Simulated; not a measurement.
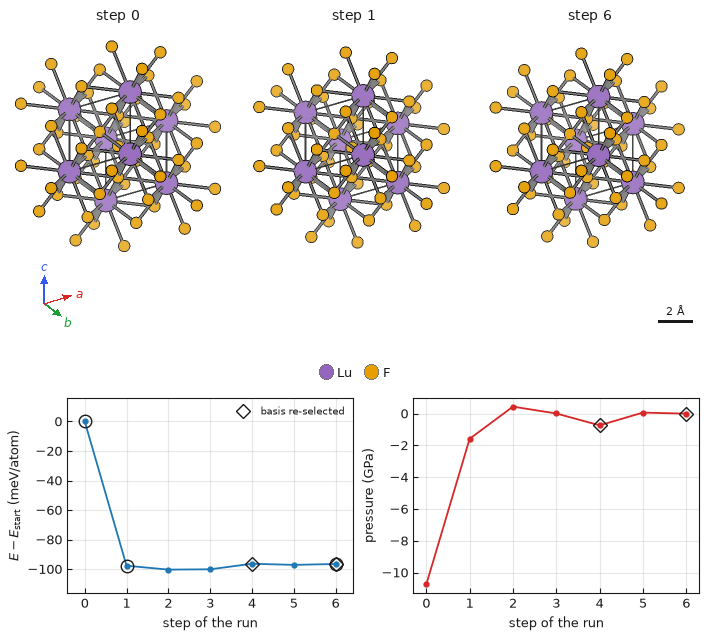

Frames of a relaxation of a crystal of LuF4 (a generated structure, set up in Pm-3m) (coarse preliminary run), marked on the history of the run. A ball-and-stick model of the cell of the calculation, seen from a free direction.

The calculation used DFT PBE, scalar-relativistic, plane waves, PAW.

Input file:
```yaml
crystal:
  lattice:
    - [4.22910499, 0.0, 0.0]
    - [0.0, 4.22910499, 0.0]
    - [0.0, 0.0, 4.22910499]
  atoms:
    - { symbol: Lu, position: [0.0, 0.0, 0.0] }
    - { symbol: F, position: [0.5, 0.5, 0.5] }
    - { symbol: F, position: [0.0, 0.5, 0.5] }
    - { symbol: F, position: [0.5, 0.0, 0.5] }
    - { symbol: F, position: [0.5, 0.5, 0.0] }
basis:
  ecutwfc: 420
kpoints:
  mp_grid: { grid: [4, 4, 4] }
hamiltonian:
  xc: pbe
scf:
  occupations: { method: gaussian, width: 0.1 }
  lower_state_search: "off"
output:
  forces: true
  stress: true
  eigenvalues: true
relax:
  adjacent_minimum: "off"
  f_tol: 0.04
  max_steps: 70
  cell: { stress_tol: 0.4 }
```

Run as
```bash
dft run input.yaml --threads 1 --pin off --max-ram 2048MiB --backend cpu --events-out ev --progress --plain --runs-dir out
```

### Describe the path.

The atoms keep their places relative to the cell (all moves are under 0.005 Å). The drawn cell changes as follows: a = b = c 4.229 → 3.986 Å (−5.7 %); the volume changes by −16.3 %. Near-neighbour distances that change, for instance: Lu1–F3 2.990 → 2.819 Å. The space group stays Pm-3m (No. 221). The energy falls by 96.5 meV per atom in 4 accepted moves (6 points after the start). All forces vanish by symmetry, so only the cell relaxes. The pressure goes from −10.75 to −0.01 GPa. The SCF was repeated twice at an unchanged geometry on a basis and grid sized afresh for the cell, which shifted the energy by 3.8 meV per atom at most. The run took 16 s on 1 thread of Arm Neoverse V1 (shared host), peak memory 0.33 GiB. Energy changes below include the shifts from bases selected anew. From step 0 to 1: volume −13.9 %, energy −97.7 meV per atom. From step 1 to 6: volume −2.7 %, energy +1.2 meV per atom.

```tsv
step	E − E(0), meV/atom	pressure, GPa	volume, Å³/atom	note
0	0.00	-10.75	15.128	
1	-97.70	-1.59	13.021	
2	-100.35	0.43	12.714	
3	-100.13	0.00	12.776	
4	-96.38	-0.74	12.776	same geometry, new basis
5	-97.14	0.06	12.669	
6	-96.54	-0.01	12.669	same geometry, new basis
```

Limits of the set-up: the k-point mesh may be coarse for a cell with partly filled bands; an odd number of electrons was run without spin polarisation, which fails if the electron would localise.
